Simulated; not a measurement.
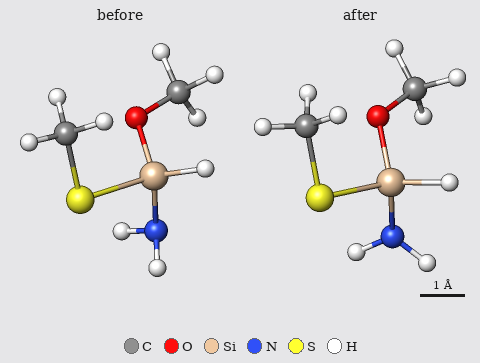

The structure of C₂H₉NOSSi before (left) and after (right) a relaxation, at one scale.

The picture is a ball-and-stick view, seen from a free direction.

The run was meant to prepare an end point of a later path (inversion) calculation, from a guessed geometry; whether the relaxed structure still is that end point isn't judged here.

Computed with RKS PBE0/def2-SVP. Settings: no spin polarisation; force threshold 0.015 eV/Å; at most 40 steps.

Describe what moved and what it gained.

Answer. The energy falls by 12.9 kcal/mol in 20 geometry steps. Largest force component: 2.8 eV/Å at the start, 0.0081 eV/Å at the end. The largest move after the best rigid fit is that of an H atom, 0.94 Å. Largest moves by element: H 0.94 Å, O 0.33 Å, C 0.20 Å, S 0.18 Å, Si 0.18 Å, N 0.16 Å. Some distances before and after: H–Si 1.426 → 1.494 Å, N–Si 1.652 → 1.712 Å, C–H 1.148 → 1.106 Å, C–O 1.363 → 1.401 Å. Bond angles that change, for instance: Si–N–H 110.1° → 121.9°, Si–N–H 112.1° → 122.9°, N–Si–H 114.5° → 105.6°.

The PBE0/def2-SVP relaxation behind this (15 atoms in its input) took 80 s (wall time) on 2 threads of Intel Xeon Platinum 8488C (Sapphire Rapids), with a peak memory of 0.38 GiB. The host was shared, and the program was a development build.
